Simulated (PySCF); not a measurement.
# NMR shielding calculation of C₃H₈OS

C₃H₈OS, SMILES CCC[SH]=O, computed with GIAO PBE/pcSseg-1 NMR shielding, non-relativistic, gas phase (PySCF 2.14.0).

The geometry comes from this level: GFN2-xTB, coordinate held. Figures and captions count atoms from 1; the log counts them from 0 in places.

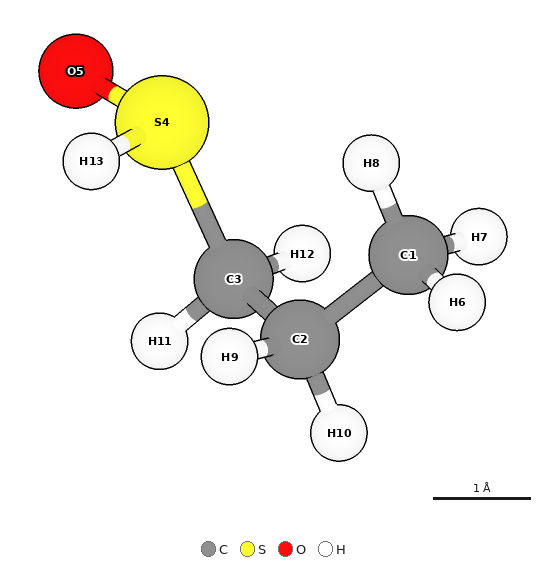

Figure 1. The structure as given in the input (ball-and-stick view, seen at a tilt; atoms are numbered from 1 in the order of the input). Bond lengths as drawn: C–C 1.52 Å, C–H 1.09 Å, C–S 1.85 Å, H–S 1.43 Å and O–S 1.46 Å.

Input file:
```
{"job": {"kind": "nmr", "xc": "PBE", "basis": "pcSseg-1", "every": 1, "pop": false}, "charge": 0, "multiplicity": 1}
C     -1.419742    -0.173119     0.683341
C     -0.630815     0.624448    -0.348306
C      0.562743    -0.152039    -0.868867
S      1.714530    -0.548324     0.526242
O      3.000266    -1.060116     0.063890
H     -2.293694     0.386458     1.007333
H     -1.757256    -1.114313     0.256270
H     -0.806148    -0.391392     1.552753
H     -0.289989     1.563455     0.094882
H     -1.281284     0.874290    -1.190479
H      1.099976     0.386885    -1.649642
H      0.270431    -1.130896    -1.247280
H      1.862248     0.755941     1.096904
```

The first line tells a small driver script what to run in PySCF; the rest is the geometry in Å.

Run as:
```bash
OMP_NUM_THREADS=1 python <driver script> task.json out
```

What the program printed:
```
coarse grid: 10928 points
cycle   1  E = -591.7476102140  dE =  6.455e-01  |g| = 1.041e+00  |ddm| = 3.256e+00
cycle   2  E = -588.7298241811  dE =  3.018e+00  |g| = 3.360e+00  |ddm| = 7.730e+00
cycle   3  E = -591.8773851433  dE = -3.148e+00  |g| = 5.835e-01  |ddm| = 7.555e+00
cycle   4  E = -591.9475945727  dE = -7.021e-02  |g| = 3.107e-01  |ddm| = 9.694e-01
cycle   5  E = -591.9701898992  dE = -2.260e-02  |g| = 6.893e-02  |ddm| = 3.463e-01
cycle   6  E = -591.9713388329  dE = -1.149e-03  |g| = 3.097e-02  |ddm| = 1.171e-01
cycle   7  E = -591.9715759719  dE = -2.371e-04  |g| = 8.588e-03  |ddm| = 3.264e-02
cycle   8  E = -591.9715900285  dE = -1.406e-05  |g| = 2.636e-03  |ddm| = 9.620e-03
cycle   9  E = -591.9715914993  dE = -1.471e-06  |g| = 7.978e-04  |ddm| = 2.752e-03
final grid: 99560 points
cycle  10  E = -592.0290879188  dE =  5.509e-06  |g| = 1.826e-02  |ddm| = 3.392e-02
cycle  11  E = -592.0286984199  dE =  3.895e-04  |g| = 4.566e-02  |ddm| = 6.945e-02
cycle  12  E = -592.0291507310  dE = -4.523e-04  |g| = 7.769e-03  |ddm| = 5.699e-02
cycle  13  E = -592.0291630704  dE = -1.234e-05  |g| = 8.322e-04  |ddm| = 6.686e-03
cycle  14  E = -592.0291632611  dE = -1.908e-07  |g| = 2.694e-04  |ddm| = 1.455e-03
cycle  15  E = -592.0291632793  dE = -1.814e-08  |g| = 4.606e-05  |ddm| = 3.401e-04
cycle  16  E = -592.0291632798  dE = -4.950e-10  |g| = 1.203e-05  |ddm| = 5.090e-05
```

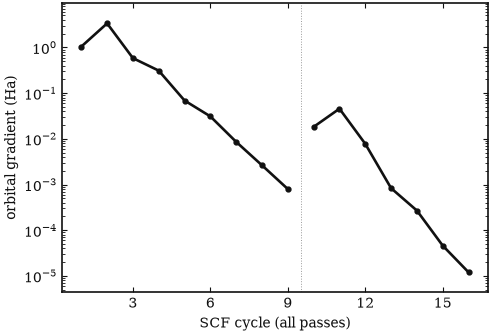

Figure 2. Convergence of the self-consistent field: orbital gradient against the SCF cycle. The dotted line marks the change from a coarse to the final integration grid. The first 9 cycles use a coarse grid, the final grid takes over at cycle 10, and the field converges after 16 cycles in all.

```
converged SCF energy = -592.0291632798

GIAO shielding tensors (ppm)
atom      isotropic    diamagn.    paramagn.     s11        s22        s33       span
  0 C      165.658     247.548     -81.890    152.059    166.145    178.770     26.711
  1 C      159.723     248.227     -88.504    153.865    160.473    164.830     10.966
  2 C      122.937     252.948    -130.011     91.376    124.231    153.205     61.829
  3 S      139.854    1052.053    -912.199    -24.003     48.377    395.189    419.192
  4 O      275.559     392.495    -116.936      5.837    264.073    556.766    550.929
  5 H       30.516      28.728       1.787     26.225     28.058     37.264     11.039
  6 H       30.760      29.907       0.853     27.381     28.833     36.066      8.685
  7 H       30.449      29.879       0.570     24.746     30.860     35.743     10.997
  8 H       29.944      31.170      -1.227     26.067     29.038     34.726      8.659
  9 H       29.670      29.970      -0.300     24.439     28.312     36.258     11.818
 10 H       28.148      30.438      -2.290     25.617     26.679     32.149      6.532
 11 H       28.798      31.519      -2.722     27.042     28.088     31.263      4.221
 12 H       21.834      26.692      -4.858     16.426     22.065     27.011     10.586
```

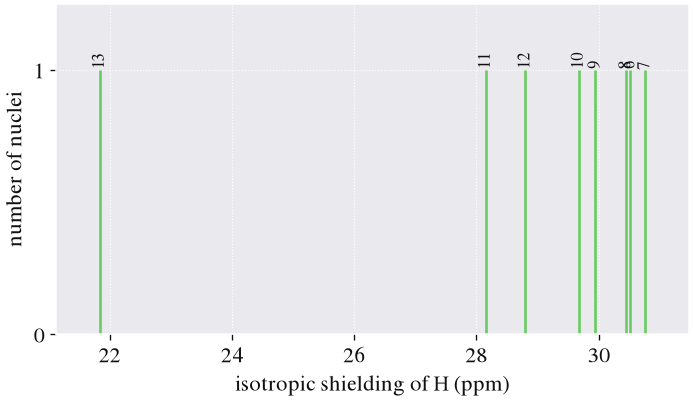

Figure 3. Isotropic shieldings of the hydrogen nuclei in this fixed geometry, labelled by atom number; shielding grows to the right, so chemical shift grows to the left. The least shielded is H13 (21.8 ppm), the most shielded H7 (30.8 ppm).

Results in brief:

```csv
quantity,value
outcome,converged
total energy,−592.029163 hartree
HOMO,−5.03 eV
LUMO,−0.49 eV
dipole moment,3.87 D
"isotropic shielding, C",122.9 to 165.7 ppm
"isotropic shielding, S",139.9 ppm
"isotropic shielding, O",275.6 ppm
"isotropic shielding, H",21.8 to 30.8 ppm
hardware,"1 CPU thread, shared host"
wall time,13 s
peak memory,0.49 GiB
```

Hardware used: one thread of Arm Neoverse V2. The machine was shared with other jobs.
